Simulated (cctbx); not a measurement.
# Structure factors of CrPbO₃: free atoms against the crystal

CrPbO₃ in the cubic space group Pm3̄m, a = 3.891 Å. Static structure factors of the conventional cell, from a PBE density from GPAW (a 550 eV cutoff and 5 × 5 × 5 k-points), are set against those of free spherical atoms at the same places. The cell and the atoms were relaxed with PBE first. The run is spin-polarised and started ferromagnetic.

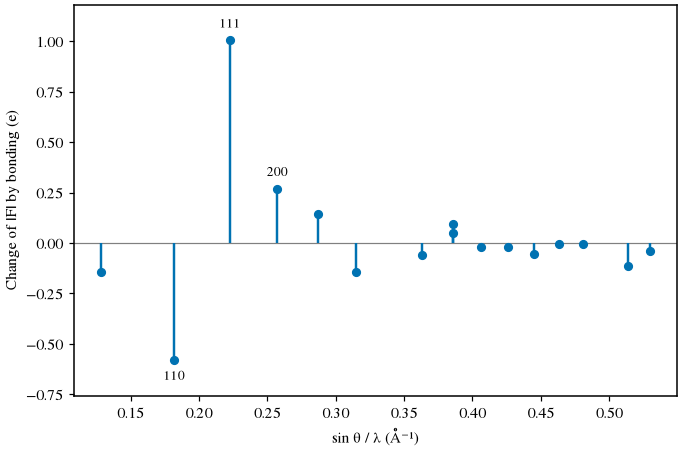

Among the reflections shown the largest change is on 111: |F| goes from 65.94 to 66.95 e, a change of +1.5 %. Past 0.36 Å⁻¹ no reflection shown changes by more than 0.12 e. The outer electrons, which bonding moves, are spread out in space, so they scatter to low angles; the compact cores rule the rest.

| reflection | d (Å) | free atoms (e) | crystal (e) | change (e) |
| --- | --- | --- | --- | --- |
| 100 | 3.891 | 47.84 | 47.69 | −0.145 |
| 110 | 2.752 | 83.89 | 83.31 | −0.581 |
| 111 | 2.247 | 65.94 | 66.95 | 1.006 |
| 200 | 1.946 | 95.25 | 95.52 | 0.270 |
| 210 | 1.740 | 43.09 | 43.23 | 0.144 |
| 211 | 1.589 | 71.22 | 71.08 | −0.143 |
| 220 | 1.376 | 80.41 | 80.35 | −0.060 |
| 221 | 1.297 | 40.00 | 40.09 | 0.096 |

Unless a measurement is named, the values are calculated.

Wall times in the study that this comes from, which may hold more runs than are used here (CrPbO3), on shared hosts:

| program | run | level | atoms | k-mesh | cutoff | hardware | wall time |
| --- | --- | --- | --- | --- | --- | --- | --- |
| GPAW | SCF and density | PBE, spin-polarised | 5 | 5×5×5 | 550 eV | 4 MPI ranks of Intel Xeon Platinum 8488C (Sapphire Rapids) | 18 s |
| cctbx | structure factors | – | – | – | – | 1 thread of Intel Xeon Platinum 8488C (Sapphire Rapids) | 0.23 s |

Each time is that of one step. Some steps read the files of earlier runs, which need not all be listed here.
